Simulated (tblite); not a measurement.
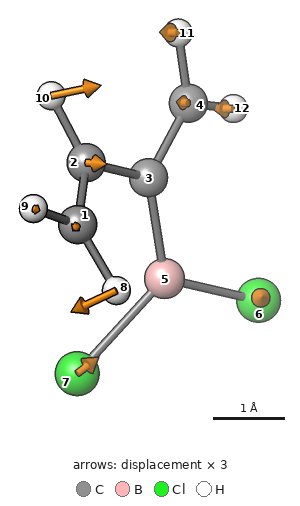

A relaxation of C₄H₅BCl₂. The starting structure is drawn; orange arrows show the displacements, magnified 3 times. The two geometries are superimposed by the best rigid fit.

Style: ball-and-stick. Shown from a free direction.

The calculation used GFN2-xTB geometry optimisation, gas phase (tblite 0.8.0). 

**What did the optimiser do to the structure, and how much energy did it gain?**

Over 57 geometry steps the energy falls by 0.361 eV. The largest moves after the best rigid fit, 0.26 Å, are those of H8 and H10. By element the largest moves are H 0.26 Å, Cl 0.23 Å, C 0.12 Å, B 0.01 Å. Some distances before and after: B5–Cl7 1.859 → 1.719 Å, B5–Cl6 1.847 → 1.723 Å, C3–B5 1.591 → 1.569 Å, C1–C2 1.345 → 1.326 Å. Bond angles that change, for instance: C3–C2–H10 118.9° → 114.7°, C1–C2–C3 123.1° → 125.9°, H8–C1–H9 118.7° → 116.3°.

Run time: the GFN2-xTB geometry optimisation behind this (12 atoms in its input) took 0.38 s of wall time on one thread of Arm Neoverse V1, with a peak memory of 0.18 GiB. The host was shared with other jobs.
